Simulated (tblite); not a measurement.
## Run report: BSi3NH10O, geometry relaxation (part 1 of 2)

BSi3NH10O, SMILES N[SiH2]OB([SiH3])[SiH3], computed with GFN2-xTB geometry optimisation, gas phase (tblite 0.8.0).

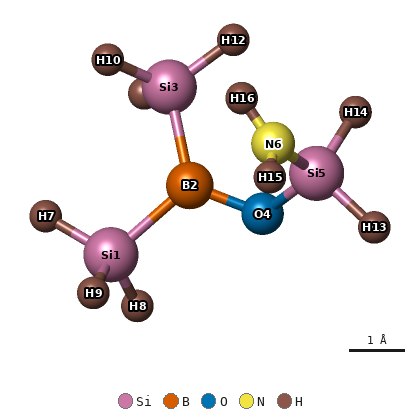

Figure 1. The input geometry (ball-and-stick view, seen at a tilt; atoms are numbered from 1 in the order of the input). Bond lengths as drawn: B–O 1.44 Å, B–Si 1.95 to 1.96 Å, H–N 1.02 to 1.03 Å, H–Si 1.46 to 1.49 Å, N–Si 1.74 Å and O–Si 1.69 Å.

The input
```
{"job": {"kind": "relax", "xc": "GFN2-xTB", "basis": "xTB"}, "charge": 0, "multiplicity": 1}
Si    -1.162349    -2.123527     0.718295
B     -0.479044    -0.466074    -0.071022
Si    -1.654966     1.079619     0.148994
O      0.416713    -0.584807    -1.193439
Si     1.677342     0.548166    -1.200454
N      2.256494     1.030179     0.367621
H     -2.395522    -1.843290     1.494934
H     -1.448940    -3.015503    -0.397947
H     -0.152877    -2.726882     1.598849
H     -1.749369     1.349690     1.603975
H     -2.978732     0.665724    -0.311569
H     -1.119922     2.256045    -0.563755
H      2.775101    -0.065028    -2.007833
H      1.235920     1.739063    -1.983729
H      3.040352     0.528589     0.797882
H      1.681920     1.662948     0.927933
```

The first line tells a small driver script what to run in tblite; the rest is the geometry in Å.

Launched with:
```bash
OMP_NUM_THREADS=1 python <driver script> task.json out
```

Output
```
step      E/eV     max force
  0    -504.93660    2.909
  1    -505.17585    1.964
  2    -505.40252    1.855
  3    -505.46966    0.778
  4    -505.51970    0.516
  5    -505.55990    0.685
  6    -505.60165    0.802
  7    -505.63834    0.556
  8    -505.66761    0.400
  9    -505.69301    0.523
 10    -505.72182    0.547
 11    -505.74766    0.445
 12    -505.76523    0.308
 13    -505.77520    0.317
 14    -505.78511    0.328
 15    -505.79470    0.276
 16    -505.80141    0.224
 17    -505.80601    0.155
 18    -505.81030    0.195
 19    -505.81615    0.236
 20    -505.82285    0.226
 21    -505.82857    0.170
 22    -505.83313    0.160
 23    -505.83772    0.193
 24    -505.84358    0.270
 25    -505.85039    0.254
 26    -505.85584    0.188
 27    -505.85930    0.140
 28    -505.86223    0.157
 29    -505.86587    0.222
 30    -505.87045    0.239
 31    -505.87470    0.196
 32    -505.87747    0.118
 33    -505.87911    0.085
 34    -505.88042    0.112
 35    -505.88201    0.154
 36    -505.88421    0.177
 37    -505.88700    0.177
 38    -505.88997    0.161
 39    -505.89260    0.105
 40    -505.89445    0.096
 41    -505.89586    0.090
 42    -505.89744    0.114
 43    -505.89925    0.140
 44    -505.90109    0.125
 45    -505.90283    0.111
 46    -505.90400    0.077
 47    -505.90546    0.132
 48    -505.90755    0.159
 49    -505.90996    0.145
 50    -505.91163    0.142
 51    -505.91240    0.152
 52    -505.91301    0.071
 53    -505.91359    0.059
 54    -505.91443    0.062
 55    -505.91531    0.069
 56    -505.91619    0.072
 57    -505.91702    0.055
 58    -505.91770    0.058
 59    -505.91849    0.065
 60    -505.91945    0.067
 61    -505.92030    0.059
 62    -505.92076    0.044
 63    -505.92097    0.046
 64    -505.92115    0.041
 65    -505.92143    0.044
 66    -505.92190    0.040
 67    -505.92227    0.042
 68    -505.92256    0.037
 69    -505.92272    0.035
 70    -505.92290    0.040
 71    -505.92315    0.051
 72    -505.92346    0.042
 73    -505.92376    0.037
 74    -505.92400    0.049
 75    -505.92425    0.050
 76    -505.92458    0.057
 77    -505.92502    0.071
 78    -505.92548    0.059
 79    -505.92584    0.045
 80    -505.92612    0.052
 81    -505.92640    0.046
 82    -505.92673    0.050
 83    -505.92703    0.035
 84    -505.92725    0.037
 85    -505.92742    0.039
 86    -505.92764    0.055
 87    -505.92789    0.050
 88    -505.92814    0.039
 89    -505.92831    0.023
 90    -505.92840    0.018
 91    -505.92846    0.021
 92    -505.92855    0.024
 93    -505.92864    0.026
 94    -505.92874    0.031
 95    -505.92882    0.024
 96    -505.92889    0.021
 97    -505.92894    0.019
 98    -505.92900    0.021
 99    -505.92909    0.026
100    -505.92920    0.029
101    -505.92932    0.038
102    -505.92946    0.037
103    -505.92964    0.041
104    -505.92990    0.048
105    -505.93027    0.061
106    -505.93068    0.071
107    -505.93096    0.094
108    -505.93139    0.058
109    -505.93177    0.056
110    -505.93238    0.100
111    -505.93263    0.162
112    -505.93340    0.103
113    -505.93392    0.165
114    -505.93468    0.078
115    -505.93499    0.080
116    -505.93532    0.070
117    -505.93558    0.067
118    -505.93584    0.039
119    -505.93606    0.055
120    -505.93636    0.043
121    -505.93647    0.121
122    -505.93683    0.067
123    -505.93705    0.032
124    -505.93729    0.101
125    -505.93754    0.053
126    -505.93799    0.051
127    -505.93842    0.072
128    -505.93889    0.083
129    -505.93948    0.103
130    -505.94029    0.221
131    -505.93166    0.489
132    -505.93791    0.563
133    -505.93884    0.357
134    -505.94319    0.131
135    -505.94412    0.106
136    -505.94607    0.190
137    -505.94712    0.704
138    -505.95047    0.331
139    -505.95253    0.186
140    -505.95794    0.428
141    -505.96338    0.287
142    -505.96897    0.854
143    -505.97829    0.455
144    -505.98620    0.432
145    -505.99120    0.278
146    -506.00002    0.366
147    -506.00015    0.849
148    -506.00953    0.166
149    -506.01177    0.096
150    -506.01405    0.213
151    -506.01508    0.092
152    -506.01593    0.059
153    -506.01672    0.054
154    -506.01729    0.071
155    -506.01786    0.068
156    -506.01844    0.073
157    -506.01893    0.059
158    -506.01927    0.042
159    -506.01950    0.035
160    -506.01969    0.030
161    -506.01986    0.032
162    -506.02002    0.030
163    -506.02017    0.031
164    -506.02030    0.029
165    -506.02040    0.016
166    -506.02045    0.016
167    -506.02051    0.016
168    -506.02056    0.020
169    -506.02063    0.019
170    -506.02069    0.021
171    -506.02075    0.021
172    -506.02081    0.017
173    -506.02086    0.016
174    -506.02089    0.018
175    -506.02092    0.017
176    -506.02094    0.015
177    -506.02098    0.016
178    -506.02102    0.015
179    -506.02105    0.014
180    -506.02106    0.012
181    -506.02107    0.010
182    -506.02110    0.015
183    -506.02114    0.023
184    -506.02120    0.035
185    -506.02127    0.037
186    -506.02132    0.029
187    -506.02136    0.016
188    -506.02139    0.014
189    -506.02143    0.022
190    -506.02150    0.028
191    -506.02160    0.028
192    -506.02170    0.026
193    -506.02177    0.021
194    -506.02182    0.017
195    -506.02185    0.018
196    -506.02191    0.019
197    -506.02199    0.028
198    -506.02212    0.032
199    -506.02226    0.036
200    -506.02240    0.036
201    -506.02240    0.036
202    -506.02315    0.029
203    -506.02333    0.022
204    -506.02350    0.031
205    -506.02360    0.021
206    -506.02366    0.013
207    -506.02368    0.008
```

Trajectory as extended XYZ (Å, eV, eV/Å), 27 frames, from step=0 to step=207
```
16
Properties=species:S:1:pos:R:3:forces:R:3 step=0 energy=-504.93660
Si   -1.1623   -2.1235    0.7183    0.4150   0.2090   0.1200
B    -0.4790   -0.4661   -0.0710    0.3970  -0.6680  -2.2870
Si   -1.6550    1.0796    0.1490    0.7010   0.1630   0.2430
O     0.4167   -0.5848   -1.1934    0.1270   1.5430   2.4620
Si    1.6773    0.5482   -1.2005    0.0240  -0.3620  -0.8170
N     2.2565    1.0302    0.3676   -0.1800  -0.3410  -0.6500
H    -2.3955   -1.8433    1.4949    0.1830  -0.2590  -0.0820
H    -1.4489   -3.0155   -0.3979   -0.1840  -0.3580   0.0450
H    -0.1529   -2.7269    1.5988   -0.1710  -0.2780   0.1200
H    -1.7494    1.3497    1.6040   -0.1460   0.2450  -0.1760
H    -2.9787    0.6657   -0.3116   -0.1770   0.2020  -0.0800
H    -1.1199    2.2560   -0.5638   -0.3800   0.1300   0.1390
H     2.7751   -0.0650   -2.0078   -0.4950  -0.0340   0.5660
H     1.2359    1.7391   -1.9837   -0.0060  -0.2920   0.4660
H     3.0404    0.5286    0.7979   -0.8680   0.7250  -0.0170
H     1.6819    1.6629    0.9279    0.7580  -0.6250  -0.0520
16
Properties=species:S:1:pos:R:3:forces:R:3 step=8 energy=-505.66761
Si   -1.1210   -2.1747    0.6763   -0.0070   0.0400  -0.1000
B    -0.5720   -0.5059   -0.2299    0.1400  -0.0280   0.3100
Si   -1.6500    1.0998    0.1412    0.0350  -0.0650  -0.0620
O     0.5348   -0.4698   -0.9637    0.1990   0.1920  -0.2350
Si    1.7459    0.6001   -1.2738   -0.0920  -0.1500   0.1730
N     2.2832    1.0438    0.3000    0.2290   0.1890  -0.1390
H    -2.3291   -1.9236    1.4762   -0.0680  -0.0840   0.0590
H    -1.5027   -3.1585   -0.3368   -0.0350  -0.3100   0.0290
H    -0.1889   -2.8053    1.6267    0.0040  -0.0280  -0.1180
H    -1.7630    1.4197    1.5729    0.0330   0.0390  -0.0030
H    -2.9982    0.7818   -0.3118   -0.3600   0.1610  -0.0690
H    -1.2187    2.3319   -0.5246   -0.0550   0.1590  -0.0040
H     2.7763   -0.1885   -1.9675   -0.2880   0.1690   0.1590
H     1.2011    1.7939   -1.9595    0.2210  -0.2880   0.1250
H     3.0198    0.5706    0.7941   -0.0480   0.0880  -0.0590
H     1.7245    1.6197    0.9092    0.0930  -0.0860  -0.0660
16
Properties=species:S:1:pos:R:3:forces:R:3 step=16 energy=-505.80141
Si   -1.1397   -2.2353    0.6294    0.0120   0.1020   0.0230
B    -0.5981   -0.5055   -0.2060   -0.0060  -0.0740  -0.0560
Si   -1.7032    1.1159    0.1064    0.0560   0.0140   0.0350
O     0.5410   -0.4329   -0.8941    0.0370   0.0740   0.1120
Si    1.7683    0.5968   -1.2338   -0.0390  -0.0710   0.0510
N     2.4236    1.1818    0.2498   -0.0090  -0.0540   0.0610
H    -2.3201   -2.0033    1.4716   -0.1260  -0.0330   0.0580
H    -1.5215   -3.3268   -0.2705    0.0070  -0.0460  -0.1000
H    -0.1869   -2.8538    1.5654    0.1020   0.0240  -0.0470
H    -1.7543    1.4531    1.5362   -0.0160  -0.0240   0.1170
H    -3.0857    0.9234   -0.3190   -0.2190  -0.0130  -0.0480
H    -1.2952    2.3887   -0.5039    0.0750   0.0120  -0.0960
H     2.7348   -0.2299   -1.9351   -0.0080  -0.0420   0.0060
H     1.2645    1.7675   -1.9407    0.0060   0.0270  -0.0570
H     3.0471    0.5958    0.7804    0.1150  -0.0180  -0.0550
H     1.7677    1.5995    0.8927    0.0120   0.1240  -0.0030
16
Properties=species:S:1:pos:R:3:forces:R:3 step=24 energy=-505.84358
Si   -1.1813   -2.2582    0.6209    0.1320   0.2230  -0.0740
B    -0.6628   -0.4989   -0.1978   -0.0230  -0.0800   0.0410
Si   -1.7785    1.1309    0.0968    0.2170  -0.0990   0.0010
O     0.5299   -0.3959   -0.7807   -0.0740   0.0660  -0.0220
Si    1.7713    0.5866   -1.1959   -0.1280  -0.1520   0.0380
N     2.4773    1.2019    0.2454    0.0520   0.0140   0.0190
H    -2.3653   -2.0842    1.4825    0.0410  -0.0800   0.0120
H    -1.5032   -3.3676   -0.2819   -0.0510  -0.0120  -0.0990
H    -0.1240   -2.8277    1.4755   -0.0280   0.0250   0.0500
H    -1.7669    1.4322    1.5438   -0.0680   0.0390  -0.0400
H    -3.1761    0.9987   -0.3141   -0.1090   0.0110   0.0010
H    -1.2821    2.3611   -0.5466   -0.0330  -0.0060   0.0130
H     2.6993   -0.2791   -1.9031    0.0110  -0.0830   0.0250
H     1.3133    1.7375   -1.9607   -0.0710   0.0650  -0.0470
H     3.1304    0.6295    0.7521    0.0730   0.0110   0.0430
H     1.8607    1.6681    0.8927    0.0590   0.0570   0.0390
16
Properties=species:S:1:pos:R:3:forces:R:3 step=32 energy=-505.87747
Si   -1.1830   -2.2731    0.5863    0.0150   0.0410   0.0190
B    -0.7330   -0.4992   -0.1877    0.0340   0.1130   0.0120
Si   -1.8407    1.1276    0.0825   -0.0010   0.0920   0.0480
O     0.4783   -0.3484   -0.7138    0.0070  -0.0300   0.0300
Si    1.7601    0.5622   -1.1399   -0.0400  -0.0770  -0.0170
N     2.5473    1.2062    0.2454   -0.0170  -0.0150  -0.0310
H    -2.3438   -2.2266    1.4868   -0.0450   0.0150   0.0380
H    -1.5033   -3.3529   -0.3524    0.0380  -0.0510  -0.0770
H    -0.0873   -2.7803    1.4274    0.0240  -0.0790   0.0010
H    -1.8348    1.4541    1.5248   -0.0100   0.0320  -0.0340
H    -3.2588    1.0777   -0.2899   -0.0050  -0.0410  -0.0420
H    -1.2944    2.3299   -0.5791   -0.0570  -0.0270   0.0330
H     2.6348   -0.3841   -1.8187    0.0320  -0.0140   0.0350
H     1.3184    1.6841   -1.9649   -0.0050   0.0370   0.0160
H     3.2580    0.6836    0.7287   -0.0170   0.0110  -0.0170
H     2.0241    1.7741    0.8932    0.0470  -0.0050  -0.0150
16
Properties=species:S:1:pos:R:3:forces:R:3 step=40 energy=-505.89445
Si   -1.1820   -2.2782    0.5831    0.0040   0.0010   0.0510
B    -0.7599   -0.4731   -0.1383    0.0820   0.0320  -0.0350
Si   -1.8775    1.1569    0.0982    0.0180   0.0440   0.0250
O     0.4474   -0.3479   -0.6833    0.0150   0.0630   0.0700
Si    1.7474    0.5282   -1.1229    0.0120  -0.0040   0.0450
N     2.5755    1.1942    0.2248    0.0140   0.0040   0.0540
H    -2.3370   -2.2826    1.4959   -0.0280  -0.0350  -0.0260
H    -1.4501   -3.3179   -0.4231   -0.0200   0.0180   0.0010
H    -0.0799   -2.8275    1.3941    0.0010  -0.0130  -0.0190
H    -1.8938    1.5261    1.5303   -0.0390   0.0100  -0.0560
H    -3.2855    1.0617   -0.3174    0.0430  -0.0240   0.0120
H    -1.3487    2.3556   -0.5852   -0.0460  -0.0480   0.0300
H     2.6303   -0.4516   -1.7455   -0.0450   0.0290  -0.0160
H     1.3135    1.6625   -1.9358    0.0030  -0.0220  -0.0530
H     3.3150    0.6983    0.6897    0.0080  -0.0420  -0.0140
H     2.1273    1.8303    0.8642   -0.0220  -0.0130  -0.0690
16
Properties=species:S:1:pos:R:3:forces:R:3 step=48 energy=-505.90755
Si   -1.1815   -2.2771    0.5807    0.0160  -0.0760   0.0830
B    -0.7823   -0.4323   -0.0528    0.1120  -0.0640  -0.0310
Si   -1.9278    1.1758    0.1157   -0.0370   0.1430   0.0590
O     0.4336   -0.2887   -0.5671   -0.0140   0.0170   0.0420
Si    1.7504    0.5085   -1.0813   -0.0060  -0.0570   0.0210
N     2.6316    1.1688    0.2278   -0.0080   0.0300  -0.0610
H    -2.3456   -2.4063    1.4770    0.0410   0.0150  -0.0500
H    -1.4154   -3.2422   -0.5075   -0.0290   0.0250  -0.0070
H    -0.0564   -2.8699    1.3342   -0.0660   0.0370  -0.0230
H    -2.0086    1.6180    1.5218   -0.0160  -0.0120  -0.0110
H    -3.3169    1.0325   -0.3332   -0.0470  -0.0420  -0.0190
H    -1.4241    2.3650   -0.5997   -0.0040  -0.0390   0.0050
H     2.5776   -0.5319   -1.6754    0.0140  -0.0130  -0.0600
H     1.3219    1.5973   -1.9562    0.0190   0.0210  -0.0330
H     3.4147    0.7036    0.6477   -0.0220   0.0340   0.0410
H     2.2709    1.9137    0.7970    0.0490  -0.0200   0.0450
16
Properties=species:S:1:pos:R:3:forces:R:3 step=56 energy=-505.91619
Si   -1.1751   -2.2772    0.5831   -0.0160  -0.0280   0.0290
B    -0.7671   -0.4181   -0.0135   -0.0280  -0.0130   0.0370
Si   -1.9462    1.1830    0.1349   -0.0020   0.0280   0.0260
O     0.4510   -0.2595   -0.5094    0.0340   0.0000  -0.0330
Si    1.7668    0.4977   -1.0777    0.0210   0.0490  -0.0080
N     2.6764    1.1965    0.1954    0.0470   0.0330   0.0190
H    -2.3515   -2.4223    1.4539   -0.0050   0.0310   0.0200
H    -1.4308   -3.2102   -0.5278    0.0180   0.0210  -0.0220
H    -0.0684   -2.9008    1.3348   -0.0370   0.0260  -0.0270
H    -2.0624    1.6554    1.5306   -0.0140  -0.0460  -0.0530
H    -3.3220    0.9839   -0.3447    0.0030  -0.0180   0.0180
H    -1.4585    2.3678   -0.5979   -0.0020  -0.0400   0.0080
H     2.5679   -0.5469   -1.7062   -0.0110  -0.0110   0.0380
H     1.3472    1.5728   -1.9749   -0.0120   0.0230  -0.0040
H     3.4145    0.6966    0.6575    0.0030  -0.0120   0.0030
H     2.3001    1.9160    0.7908    0.0000  -0.0440  -0.0520
16
Properties=species:S:1:pos:R:3:forces:R:3 step=64 energy=-505.92115
Si   -1.1837   -2.2687    0.5869    0.0320   0.0090   0.0160
B    -0.7519   -0.4063    0.0191   -0.0180   0.0030   0.0100
Si   -1.9580    1.1739    0.1497   -0.0060   0.0230   0.0000
O     0.4643   -0.2374   -0.4801    0.0000  -0.0070  -0.0010
Si    1.7793    0.5010   -1.0779   -0.0030   0.0090   0.0120
N     2.7238    1.2123    0.1665    0.0090  -0.0040  -0.0010
H    -2.3627   -2.4178    1.4559    0.0100   0.0200  -0.0300
H    -1.4240   -3.1581   -0.5628   -0.0200  -0.0020   0.0110
H    -0.0878   -2.9170    1.3288   -0.0090  -0.0050  -0.0040
H    -2.1182    1.6666    1.5311    0.0080  -0.0370  -0.0170
H    -3.3218    0.9313   -0.3429   -0.0050  -0.0110   0.0000
H    -1.4804    2.3510   -0.5985   -0.0080  -0.0050   0.0020
H     2.5572   -0.5678   -1.6947   -0.0010   0.0060   0.0140
H     1.3555    1.5716   -1.9801    0.0050  -0.0010   0.0160
H     3.4218    0.6839    0.6602    0.0050  -0.0210  -0.0150
H     2.3286    1.9164    0.7675    0.0030   0.0200  -0.0130
16
Properties=species:S:1:pos:R:3:forces:R:3 step=72 energy=-505.92346
Si   -1.1794   -2.2628    0.5852   -0.0120   0.0010   0.0190
B    -0.7573   -0.3903    0.0511   -0.0340  -0.0060   0.0000
Si   -1.9898    1.1708    0.1503   -0.0020  -0.0090   0.0020
O     0.4640   -0.2017   -0.4244    0.0190  -0.0090  -0.0060
Si    1.7825    0.4954   -1.0560    0.0250   0.0160  -0.0230
N     2.7723    1.2188    0.1440    0.0110  -0.0020   0.0370
H    -2.3678   -2.4292    1.4376    0.0190   0.0150  -0.0060
H    -1.4265   -3.1163   -0.5893   -0.0110  -0.0160  -0.0070
H    -0.0890   -2.9404    1.3075   -0.0100   0.0040   0.0030
H    -2.1701    1.6623    1.5276    0.0050  -0.0030   0.0070
H    -3.3462    0.9000   -0.3472   -0.0060  -0.0060  -0.0120
H    -1.5200    2.3453   -0.6057   -0.0160   0.0050   0.0070
H     2.5346   -0.6040   -1.6531   -0.0100   0.0220  -0.0030
H     1.3663    1.5586   -1.9697   -0.0030  -0.0090  -0.0020
H     3.4558    0.6737    0.6405   -0.0020   0.0130   0.0110
H     2.4127    1.9548    0.7303    0.0270  -0.0170  -0.0260
16
Properties=species:S:1:pos:R:3:forces:R:3 step=80 energy=-505.92612
Si   -1.1818   -2.2582    0.5830   -0.0220   0.0190   0.0040
B    -0.7467   -0.3926    0.0382   -0.0200   0.0130   0.0040
Si   -2.0051    1.1489    0.1440    0.0230  -0.0090  -0.0080
O     0.4802   -0.1905   -0.4163    0.0040  -0.0040  -0.0170
Si    1.7954    0.5085   -1.0546    0.0180   0.0000  -0.0060
N     2.8034    1.2142    0.1415   -0.0150   0.0160   0.0120
H    -2.3729   -2.3685    1.4401    0.0020  -0.0200   0.0040
H    -1.4557   -3.1192   -0.5806   -0.0060  -0.0140   0.0100
H    -0.1118   -2.9525    1.3179    0.0010  -0.0020  -0.0020
H    -2.1736    1.6165    1.5319   -0.0280  -0.0090  -0.0060
H    -3.3561    0.8648   -0.3630    0.0060  -0.0080   0.0220
H    -1.5657    2.3465   -0.5917    0.0050   0.0160  -0.0100
H     2.5365   -0.5925   -1.6636   -0.0090   0.0280  -0.0060
H     1.3674    1.5750   -1.9612    0.0270  -0.0160   0.0280
H     3.4614    0.6556    0.6583   -0.0250   0.0190  -0.0080
H     2.4672    1.9790    0.7048    0.0380  -0.0290  -0.0210
```
